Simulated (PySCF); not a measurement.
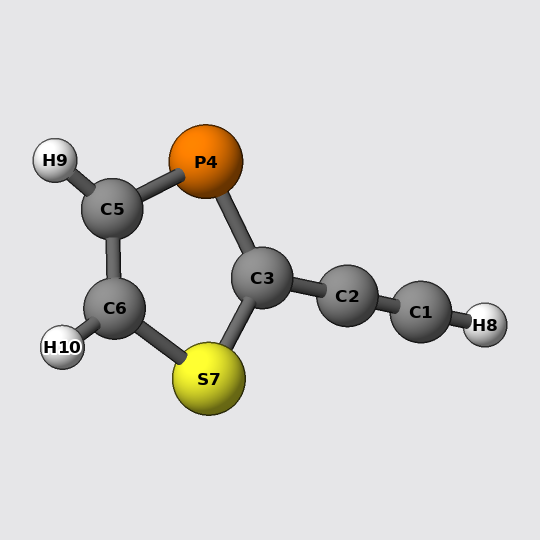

The questions are on isotropic NMR shieldings of the C atoms. The geometry was computed by an optimisation with GFN2-xTB. No frequency run is at hand to confirm it as a minimum. Level of theory: GIAO PBE0/pcSseg-1 NMR shielding, non-relativistic, gas phase (PySCF 2.14.0).

Which C atom is the most shielded (lowest chemical shift)?

Answer. C2 (104.2 ppm).

Which C atom is the least shielded (highest chemical shift)?

Answer. C3 (16.9 ppm).

How wide is the range of C shifts?

Answer. 87.3 ppm.

List the isotropic NMR shieldings of the C atoms.

| atom | σ (ppm) |
| --- | --- |
| C1 | 82.4 |
| C2 | 104.2 |
| C3 | 16.9 |
| C5 | 34.6 |
| C6 | 40.7 |

The geometry is semi-empirical. Around P such bond lengths and angles can be off by a tenth of an ångström or more and by several degrees, and values that hang on the shape move with them.

Timing: the PBE0/pcSseg-1 NMR shielding run behind this (10 atoms in its input) took 12 s (wall time) on one thread (processor not recorded).
